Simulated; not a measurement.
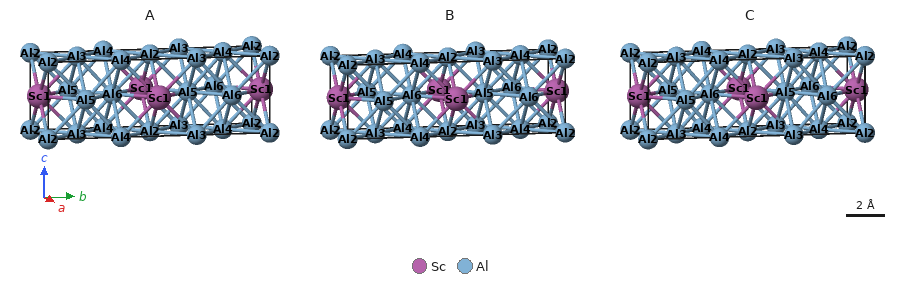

3 geometries from one relaxation of a crystal of ScAl5 (a generated structure, set up in Cmmm) (coarse preliminary run), in shuffled order. The picture is a ball-and-stick view of the conventional cell (2 times the calculation's cell), seen from a free direction. Lengths and directions refer to the drawn axes.

Computed with an electronic-structure code, DFT PBE, scalar-relativistic, plane waves, PAW. Set-up: plane-wave cutoff 420 eV; k-point mesh 4 × 4 × 4; occupations gaussian; smearing width 0.1 eV; no spin polarisation; cell and atoms relaxed; force threshold 0.04 eV/Å; at most 70 steps.

> Put them in the order of the run, from the start to the converged end.

B, A, C. They are steps 0, 1, 5, at +0.191 eV per cell of the calculation, +35.3 meV per cell of the calculation relative to the last. The largest moves relative to the cell, 0.082 Å, are those of Al5 and Al6. Al6 goes along −b. Sc stays in place. The volume changes by +6.9 %, with a 4.008 → 4.135 Å (+3.2 %), b 12.023 → 11.978 Å (−0.4 %), c 4.008 → 4.168 Å (+4.0 %). Some distances before and after: Al2–Al5 2.834 → 2.943 Å, Sc1–Al2 2.834 → 2.935 Å, Sc1–Al3 2.834 → 2.926 Å, Al2–Al3 2.834 → 2.914 Å. The space group stays Cmmm (No. 65). The energy falls by 0.191 eV per cell of the calculation in 4 accepted moves (5 points after the start). The largest force component goes from 0.34 to 0.013 eV/Å. Pressure: 6.29 GPa at the start and 0.05 GPa at the end. The SCF was repeated once at an unchanged geometry on a basis and grid sized afresh for the cell, which shifted the energy by 4.2 meV per cell of the calculation at most.

Limits of the set-up: the k-point mesh may be coarse for a cell with partly filled bands.

Cost: the PBE cell relaxation behind this (6 atoms in its input) took 25 s on one thread of AMD EPYC (Zen 3), with a peak memory of 0.41 GiB. Launch command: `dft run input.yaml --threads 1 --pin off --max-ram 2560MiB --backend cpu --events-out ev --progress --plain --runs-dir out`. The host was shared, so the time is rough. The program was a development build.
